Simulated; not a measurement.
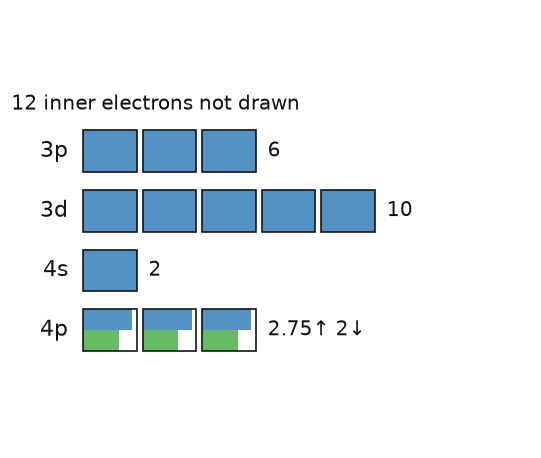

The outer shells as the input fills them: a box for each of the 2l + 1 orbitals, shaded by the share of the shell that is filled, up spin in the upper half and down spin in the lower, with the electron count at the right.

Atomic calculation, with input and output: Kr (charge +1.25)

- system: Kr with charge +1.25 in the configuration [Ar] 3d10 4s2 4p4.75 (4p: 2.75 up, 2 down).
- method: scalar-relativistic Kohn-Sham, PBE, spin-polarised, spherical densities, finite nucleus (the in-house radial solver)

## Input file
```
Z 36
configuration [Ar] 3d10 4s2 4p2.75 4p2
relativity scalar-relativistic
functional pbe,pbe
spin polarised
nucleus finite rms 4.1884 fm
c 137.035999084
```

Energies in input and log are in hartree, lengths in bohr (the nuclear radius in fm).

Hardware: 1 CPU thread, shared host.

## Output
```
1s      1   1.0000        -520.87677906
2s      1   1.0000         -69.07828895
2p      1   3.0000         -61.14237223
3s      1   1.0000         -10.25851778
3p      1   3.0000          -7.73116287
3d      1   5.0000          -3.54918194
4s      1   1.0000          -1.36840092
4p      1   2.7500          -0.83167867
1s      2   1.0000        -520.87460959
2s      2   1.0000         -69.07708014
2p      2   3.0000         -61.14030452
3s      2   1.0000         -10.25579995
3p      2   3.0000          -7.72811022
3d      2   5.0000          -3.54544919
4s      2   1.0000          -1.34288193
4p      2   2.0000          -0.80674032
Etot -2789.5288163824926
Ekin 2853.342763339906
Encl -6709.636721648354
Eh 1162.7789200358834
Exc -96.01377810992773
err 6.732700011552983e-09
it 15
```

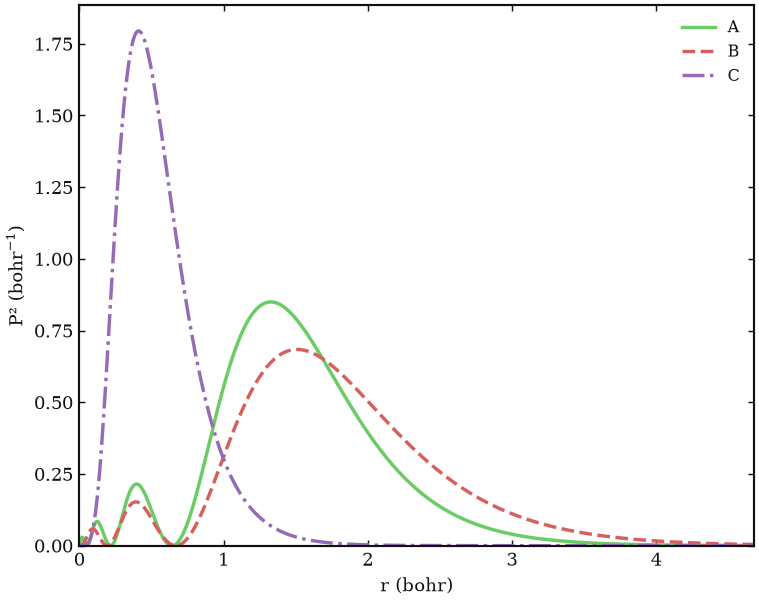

The radial probability densities P² of 3d up, 4p up and 4s up. A is 4s up; B is 4p up; C is 3d up. 3d up: outer maximum at 0.411 bohr, ⟨r⟩ = 0.555 bohr, 0 nodes, eigenvalue −96.6 eV; 4s up: outer maximum at 1.33 bohr, ⟨r⟩ = 1.53 bohr, 3 nodes, eigenvalue −37.2 eV; 4p up: outer maximum at 1.51 bohr, ⟨r⟩ = 1.80 bohr, 2 nodes, eigenvalue −22.6 eV.

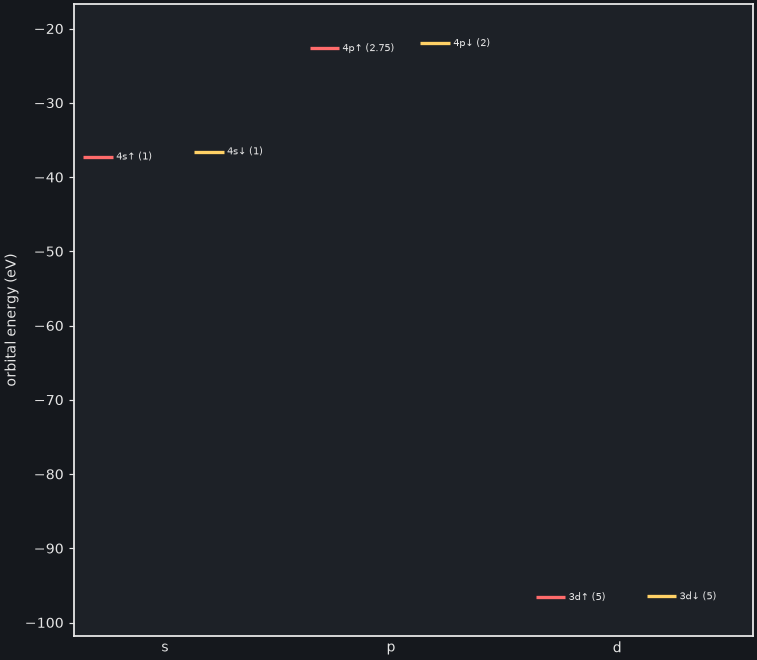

The outer levels are drawn (occupations in brackets, up spins at the left of each column and down spins at the right). The highest occupied level is 4p down at −22.0 eV. From the top down the occupied levels run 4p down (−22.0 eV), 4p up (−22.6 eV), 4s down (−36.5 eV), 4s up (−37.2 eV), 3d down (−96.5 eV), 3d up (−96.6 eV). The largest exchange splitting (down less up) among the shells drawn in both spins is that of 4s, 0.694 eV.

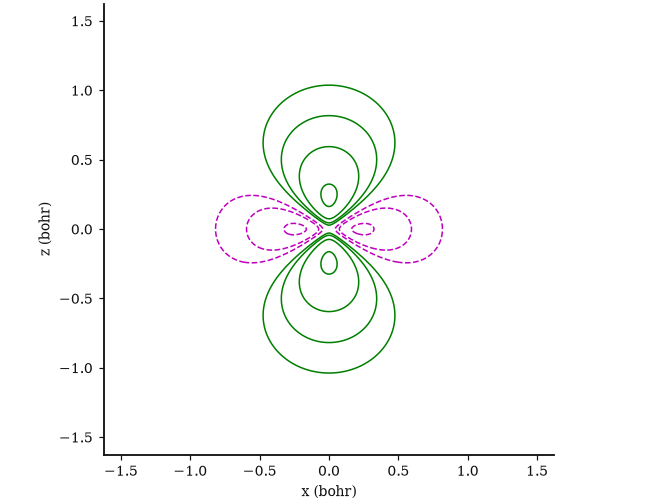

The 3d(z²) orbital of up spin. In the xz plane through the nucleus, contours of ψ are drawn, solid for positive and dashed for negative values, each about twice the one before. The radial function comes from the spherical calculation and is multiplied by a real spherical harmonic; the overall sign is chosen so that the largest lobe of P(r) is positive; at the scalar-relativistic level it is the large component. It has two nodal cones about z and no radial node. The maximum of P² lies at 0.411 bohr, ⟨r⟩ = 0.555 bohr, 90 % of the charge lies within 0.910 bohr, and the eigenvalue is −96.6 eV, with 5 electrons in the shell for this spin.

## Summary

| quantity | value |
| --- | --- |
| outcome | converged |
| total energy | −2789.5288 hartree |
| kinetic energy | 2853.3428 hartree |
| electron–nucleus energy | −6709.6367 hartree |
| Hartree energy | 1162.7789 hartree |
| exchange–correlation energy | −96.013778 hartree |
| radius at density 0.001 e/bohr³ | 3.66 bohr |
| SCF iterations | 15 |

Timing: the run behind this took 0.22 s of wall time on one thread (processor not recorded).
